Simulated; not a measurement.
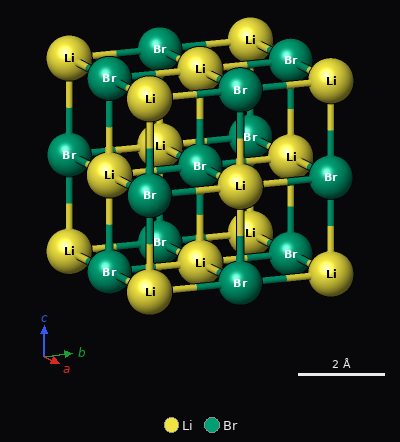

Fig. 1: The structure (ball-and-stick view of the cell 4 times as large as that of the calculation, set on its symmetry axes, seen slightly off an axis). An atom can appear more than once, as a periodic image. Near neighbours in the periodic cell (some may lie outside the picture): Li has 6 Br at 2.32 Å; Br has 6 Li at 2.32 Å.

Single-point calculation, with input and output: LiBr

The run: single-point calculation of LiBr (2 atoms in the cell). Method and program: DFT, PBE, all-electron PAW with datasets made for the crystal, scalar-relativistic, no spin polarisation.

Its volume is 0.60 times that of the source entry. It belongs to a series of runs on one base structure; here: volume scaled by 0.6, crystal datasets.

**Input file**
```yaml
crystal:
  lattice:
    - [0.0, 2.3234815647, 2.3234815647]
    - [2.3234815647, 0.0, 2.3234815647]
    - [2.3234815647, 2.3234815647, 0.0]
  atoms:
    - { symbol: Li, position: [0.0, 0.0, 0.0] }
    - { symbol: Br, position: [0.5, 0.5, 0.5] }
kpoints:
  mp_grid: { grid: [13, 13, 13] }
scf:
  occupations: { method: fermi_dirac, width: 0.05 }
hamiltonian:
  xc: pbe
  pseudopotentials: { kind: all_electron, datasets: crystal }
output:
  forces: true
  stress: true
  eigenvalues: true
```

Launch command:
```bash
dft run input.yaml --threads 1 --pin off --max-ram 2048MiB --backend cpu --events-out ev --progress --plain --runs-dir out
```

**Output**
```
hamiltonian.pseudopotentials.datasets: crystal makes datasets for this crystal and solves the spheres of its atoms anew in each pass: cutoff 240.0 eV, the density's 1200.0 eV; recipe c7f36c986137.33, for an error of 0.50 meV an atom under PBE, 1.0 meV for the cell; an energy difference from a run of another recipe may be off by several times the error for the cell, under r2SCAN by more, where some 0.1 meV an atom stays at smaller errors; Li in spheres of 1.058 Å, 1 of its electrons in bands, 2 on its site; Br in spheres of 1.259 Å, 7 of its electrons in bands, 10 on its site; only band paths and densities of states list, in semicore columns, the levels of the semicore shells that are solved separately: 1s of Li, 3d of Br
Engine: dft, aarch64-unknown-linux-gnu
Pseudopotentials: kind: all_electron
Pseudopotential: Li, paw, valence charge 3, recommended cutoff 240 eV (normal), crystal/all_electron/pbe/scalar/gaussian/Li, Koelling and Harmon's equation, gaussian nucleus
Pseudopotential: Br, paw, valence charge 17, recommended cutoff 240 eV (normal), crystal/all_electron/pbe/scalar/gaussian/Br, Koelling and Harmon's equation, gaussian nucleus
Functional definition: PBE
  parameter kappa = 0.804
  parameter beta = 0.06672455060314922
  exchange = pbe_x(kappa = kappa, mu = beta*pi^2/3)
  correlation = pbe_c(beta = beta)
Crystal: 2 atoms, lattice volume = 25.087 Å³
Basis set: ecut = 240 eV, 181 PW (Γ), exchange–correlation on 40×40×40 points (8 copies of the dense FFT grid, shifted against one another)
Bands: 8, of which v1, the nominal top of the filled ones, is band 4 counted from 1 (3 counted from 0)
Symmetry: 48 space group operations
Space group: Fm-3m (ITA 225), of the structure as read, at distance tolerance 2.9e-5 Å
k-points: 84 of 2197
Non-local potential: Li, projectors of the file, l = 0: 1, l = 1: 1
Non-local potential: Br, projectors of the file, l = 0: 2, l = 1: 1
PAW form: soft (Blöchl's): semilocal exchange-correlation on the pseudo side does not see the compensation charge
PAW one-centre angular grid: Li, 110 points (default); XC on its mesh's 2033 points in the sphere
PAW one-centre angular grid: Br, 110 points (default); XC on its mesh's 1875 points in the sphere
Initial density: superposition of atomic densities (neutral atoms: chi_scale 0, normalization atom)
Initial wavefunctions: pseudopotential atomic-orbital guess
Functional: x = pbe(κ = 0.804, μ = 0.2195149727645171), c = pbe(β = 0.06672455060314922)
iter 1 solved again at ethr=1.43e-3 eV; its pass at ethr=1.00e-1 eV (dr2=1.15e-1 eV) is discarded
SCF iter   1: F=—  HF=-71131.724909 eV  |F-HF|=—  |Δ(HF+E_count)|=         —  Δρ=1.95e-2  dr2=9.86e-2  ethr=1.43e-3  ⟨swp⟩=4.3  Hψ=4654  notcnv=0
preconditioner: auto → none  [insulator: Δε(μ)=5.744 eV  Ē_g=15.775 eV  σ=0.050 eV  W_gap=1.00  n_scr=0 (ndim 8)  ℏωp=21.0 eV  f_vac=0.000  D(μ)=0.00/eV (n_scr^D=0)  ε∞_Penn≈2.8]
SCF iter   2: F=—  HF=-71131.604395 eV  |F-HF|=—  |Δ(HF+E_count)|=   1.21e-1  Δρ=8.93e-3  dr2=1.55e-2  ethr=1.23e-3  ⟨swp⟩=2.9  Hψ=1449  notcnv=0  defer=3
iter 3 solved again at ethr=1.60e-6 eV; its pass at ethr=1.93e-4 eV (dr2=1.28e-4 eV) is discarded
SCF iter   3: F=—  HF=-71131.608050 eV  |F-HF|=—  |Δ(HF+E_count)|=   3.65e-3  Δρ=9.77e-4  dr2=1.35e-4  ethr=1.60e-6  ⟨swp⟩=2.9  Hψ=3418  notcnv=0  defer=2
SCF iter   4: F=—  HF=-71131.607862 eV  |F-HF|=—  |Δ(HF+E_count)|=   1.88e-4  Δρ=2.82e-4  dr2=1.23e-5  ethr=1.60e-6  ⟨swp⟩=2.5  Hψ=1061  notcnv=0  defer=1
SCF iter   5: F=—  HF=-71131.607854 eV  |F-HF|=—  |Δ(HF+E_count)|=   8.16e-6  Δρ=5.77e-5  dr2=9.34e-7  ethr=1.54e-7  ⟨swp⟩=3.0  Hψ=1339  notcnv=0  defer=1
SCF iter   6: F=-71131.607853 eV  HF=-71131.607853 eV  |F-HF|=2.98e-8  |Δ(HF+E_count)|=   3.87e-7  Δρ=1.02e-5  dr2=3.48e-8  ethr=1.17e-8  ⟨swp⟩=3.0  Hψ=1284  notcnv=0  defer=1
SCF 1 converged in 6 iterations: F = -71131.607858 eV  dr2 = 3.48e-8
  Residual-converged pass: ⟨swp⟩=4.0  Hψ=1415  notcnv=0  max |occ|·‖R‖ = 5.0e-6 eV (tolerance 5.3e-6 eV)  dr2=3.64e-8  dr2_onsite=2.37e-8  max |Δocc| = 0.0e0
  greatest PAW one-centre occupation: 0.861 electrons in one spin orbital (limit 2), on the Br atom at site 1 (counted from 0), in its partial waves of l = 0
SCF converged after 6 iterations
Free energy (F): -71131.607858 eV
Harris-Foulkes:  -71131.607858 eV  (|F-HF|=2.98e-8)
Internal energy: -71131.607858 eV  (E = F + TS)
E sigma→0 (E₀):  -71131.607858 eV
Past the cutoff: the bands carry plane waves up to 1.75 times it, of which those up to 1.5 times it add -0.000208 eV an atom, each by itself; the spheres take 0.000069 eV an atom off the energy for waves past 1.75 times it
By the cutoff:   a pressure is off by up to 0.006 GPa (1.2 times the spheres' own share and the shells' term, over an atom's volume, and 0.004 GPa: a bound that held against runs at twice the plane waves)
Past the cutoffs: a stress includes 0.0012 GPa for waves and charges beyond them, in addition to the slope of what the spheres take
In the spheres:  the bands' charges fall short by 3.0e-7 e at most (sound up to 1e-3), those of shells solved beside the bands by 3.7e-8 e (sound up to 5e-4)
Fermi energy:    13.357482 eV
--- Per-component energies (eV) ---
  E_band       = 37.460844
  E_kinetic    = 143.592925
  E_local      = -1656.916358  (includes V_loc(G=0)·N_el)
  E_nonlocal   = -14.416198
  E_hartree    = 854.268206
  E_xc         = -102.647419
  E_vxc        = -129.266073  (∫ρ·V_xc dr)
  E_paw        = -75178.460799  (= ΣΔE_a)
  E_vpaw       = -7126.122269  (= ΣTr[D̂ρ^β])
  E_ewald      = -2289.090253
  E_smearing   = -0.000000  (= −TS)
  E_closure    = 7112.062036  (closes the sum)
  Σ components = -71131.607858   (vs F -71131.607858, Δ=0.00e0)
  The terms above E_closure are by the made datasets' own strengths, without shells solved beside the bands.
--- Forces (eV/Å), atoms counted from 1 ---
  atom   1  Li    -0.00000000     0.00000000    -0.00000000
  atom   2  Br     0.00000000    -0.00000000     0.00000000
  max |Σ_I F_I| component: 3.76e-29 eV/Å
--- Stress (GPa, compression-positive) ---
       39.928460       0.000000      -0.000000
       -0.000000      39.928460       0.000000
       -0.000000       0.000000      39.928460
  P = ⅓ Tr σ = 39.9285 GPa (399.285 kbar)
  It holds what live shells' own plane waves past their cutoff add
--- Band table (eV; the first three rows and the last of 84) ---
  k-point 0: bands = ["-5.6286", "10.4832", "10.4832", "10.4832", "18.8785", "21.0235"]
  k-point 1: bands = ["-5.5650", "10.0174", "10.4402", "10.4402", "19.0362", "20.7528"]
  k-point 2: bands = ["-5.3809", "8.8965", "10.3277", "10.3277", "18.6066", "20.9770"]
  k-point 83: bands = ["-3.5115", "5.5172", "5.9154", "8.0793", "19.5772", "20.2300"]
```

**Key numbers**

| quantity | value |
| --- | --- |
| outcome | converged |
| space group (tolerance 0.01 Å) | Fm-3m (225) |
| electrons in bands (core shells apart) | 8 |
| free energy | −71131.6079 eV |
| Fermi energy | 13.357 eV |
| gap on the k-point mesh | 5.61 eV |
| pressure | 39.93 GPa |
| largest force (length of the vector) | under 0.001 eV/Å |
| hardware | 1 thread of Arm Neoverse V2, 112 GiB of memory available, shared host |
| wall time | 4 s |
| peak memory | 0.39 GiB |

**Remarks**

The cell is under a pressure of 40 GPa at this level, so it is not at its equilibrium volume.
